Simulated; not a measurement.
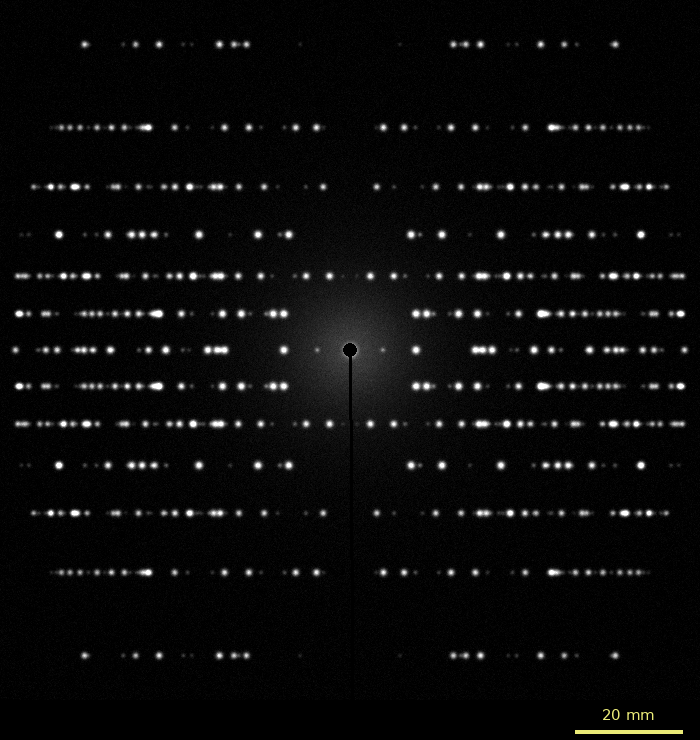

Simulated X-ray rotation photograph: Mo Kα radiation (λ = 0.7107 Å), cylindrical film of radius 57.3 mm unrolled, rotation axis vertical and normal to the beam, kinematic intensities without Lorentz or polarisation factors, the film spanning ±63° about the beam; spots down to d = 0.67 Å.

Q: What lattice repeat along the rotation axis do the layer lines give?

A: The first layer line lies 6.8 mm from the equator, so tan ν = 0.119, sin ν = 0.118 and the period is λ/sin ν = 6.02 Å. Further lines follow at 13.9, 21.7, 30.7, 41.9, 57.5 mm.

The crystal is CmPtO₂, space group R-3m (No. 166), a = 3.47 Å, c = 19.68 Å (hexagonal axes). Structure: the input geometry of an electronic-structure calculation (not necessarily at equilibrium); the starting structure was generated, so it need not be a known form of this composition.

Q: About which axis was it rotated?

A: About [210] (or an equivalent direction), whose length in the conventional cell is 6.019 Å.

Timing: the PBEsol single point behind this (4 atoms in its input) needed 4.1 s (wall time) on 4 threads (processor not recorded). The program was a development build.
